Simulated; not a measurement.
GeH$_{4}$Se$_{3}$ (SMILES [SeH][GeH]([SeH])[SeH])

Input

```
crystal:
  periodic: [false, false, false]
  atoms:
    - {symbol: Se, position_ang: [-1.520923, 1.023689, -1.400313]}
    - {symbol: Ge, position_ang: [0.005701, 0.038663, 0.090087]}
    - {symbol: Se, position_ang: [2.155884, 0.261175, -0.831593]}
    - {symbol: Se, position_ang: [-0.489661, -2.255105, 0.214800]}
    - {symbol: H, position_ang: [-1.097423, 2.385244, -1.038603]}
    - {symbol: H, position_ang: [-0.071998, 0.697743, 1.478158]}
    - {symbol: H, position_ang: [2.806170, -0.189959, 0.408404]}
    - {symbol: H, position_ang: [-1.695651, -2.018549, 1.023260]}
basis:
  gaussian: {orbitals: def2-TZVPP}
hamiltonian: {xc: pbe0, dispersion: d4}
output: {orbitals: {seedname: orbitals}}
```

Launched as:

```sh
dft run in.yaml --threads 4 --pin off --events-out ev --progress --plain --max-ram 11315MiB
```

Geometry: PBE0-D4/def2-TZVP.

Method: RKS PBE0-D4/def2-TZVPP.

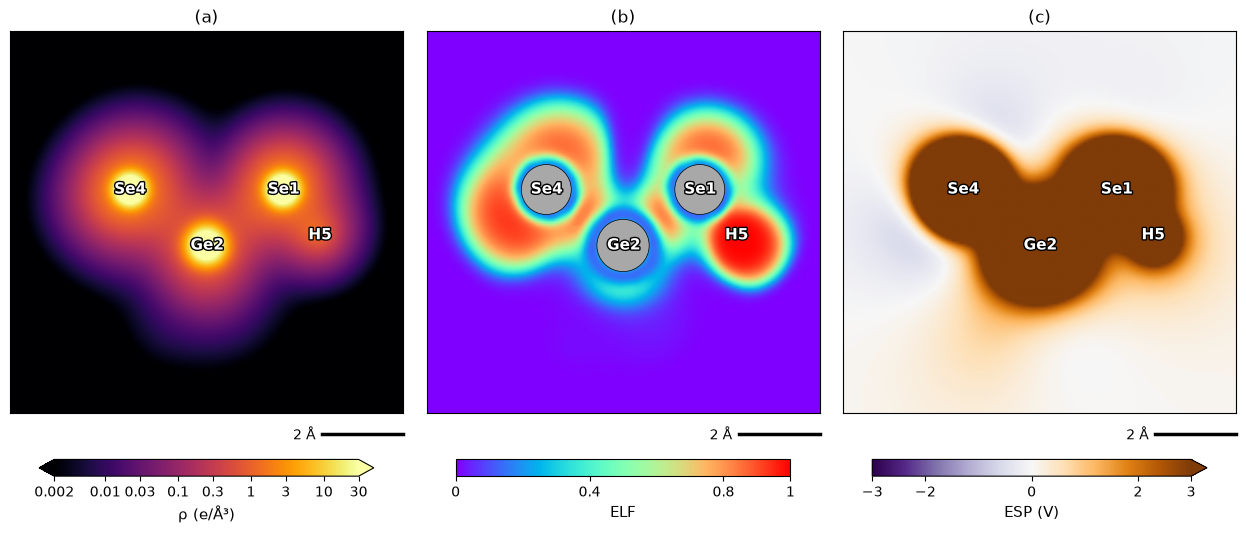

Figure 1. (a) total electron density; (b) electron localisation function; (c) electrostatic potential on the plane of atoms Se1, Ge2 and Se4. Grey discs cover the atomic cores in the ELF map.

### Describe what can be read from this map.

The section cuts through Se, Ge and H sites.
Ge–Se (2.35 Å): ρ is about 0.66 e/Å³ halfway; the ELF peaks at about 0.80 in the valence shell of Se, 1.1 Å from its nucleus, and is about 0.80 at the midpoint.
Se–H (1.47 Å): ρ is about 1.4 e/Å³ halfway; the ELF climbs to about 1 towards the hydrogen, as it does in any bond to H.
The ELF also peaks beside Se4 and Se1, away from the bonds: lone-pair regions.
In this plane, outside the dense part of the molecule, the potential is most negative (−0.5 V) near Se1 and Se4.

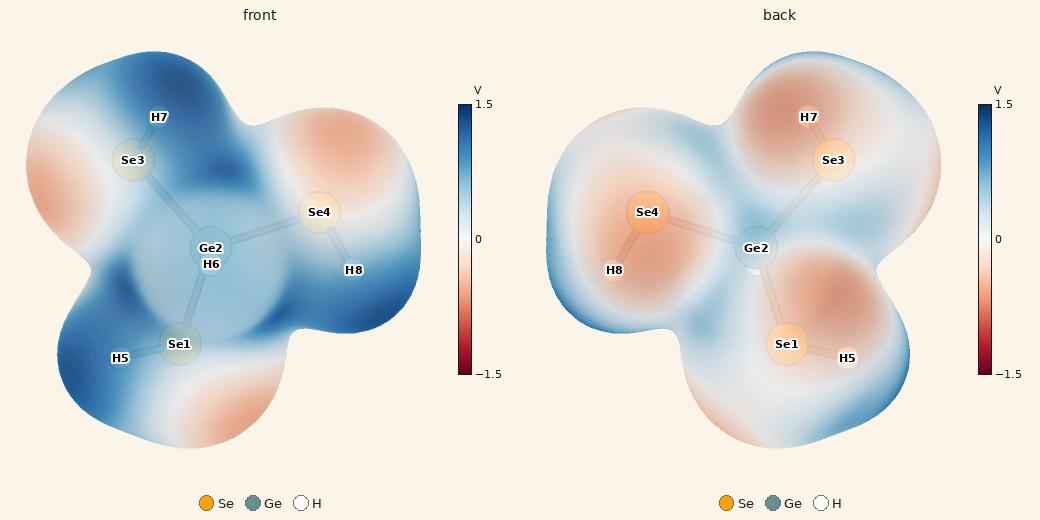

Figure 2. The electrostatic potential painted on the density surface at 0.002 e/bohr³, seen from the front and from behind; red is negative and blue positive.

### Where is the surface potential most negative and most positive?

The most negative region (about −0.6 V) lies over Se1, Se3 and Se4, the most positive (about +1.3 V) over H5, H7 and H8.

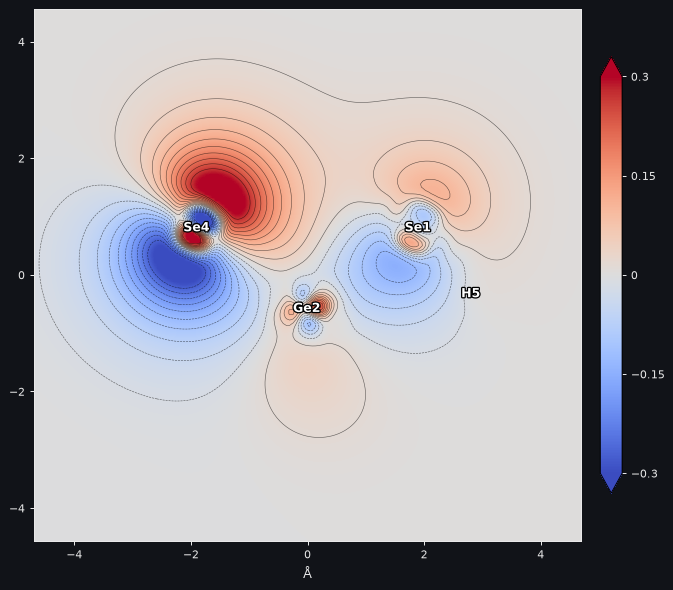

Figure 3. The HOMO−1 on the plane of atoms Se1, Ge2 and Se4 (values in Å⁻³ᐟ²; the overall sign is arbitrary).

### Describe this orbital and give its energy.

By Hirshfeld shares it lies mainly on Se1 (about 40 %), Se4 (about 40 %) and Ge2 (about 5 %). It is one of a degenerate set, so its orientation is arbitrary. Its energy is −7.31 eV.

Run time: the PBE0-D4/def2-TZVPP single point behind this (8 atoms in its input) needed 11 s of wall time on 4 threads of Arm Neoverse V1. The host was shared, and the program was a development build.
